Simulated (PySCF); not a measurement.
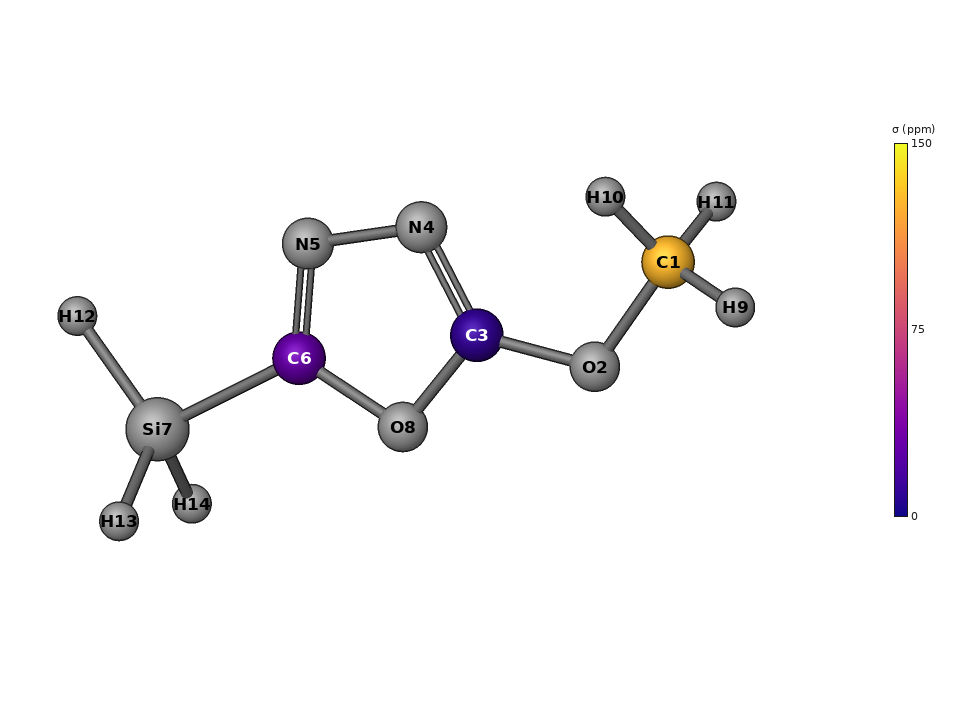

Atoms are coloured by their isotropic NMR shieldings (C only, the others grey). Geometry: a frame of a GFN2-xTB molecular-dynamics simulation, not a minimum. Method: GIAO PBE0/pcSseg-1 NMR shielding, non-relativistic, gas phase (PySCF 2.14.0).

Give the isotropic NMR shieldings of the C atoms atom by atom.

| atom | σ (ppm) |
| --- | --- |
| C1 | 126.7 |
| C3 | 10.9 |
| C6 | 28.1 |

Timing: the PBE0/pcSseg-1 NMR shielding run behind this (14 atoms in its input) took 55 s (wall time) on one thread (processor not recorded).
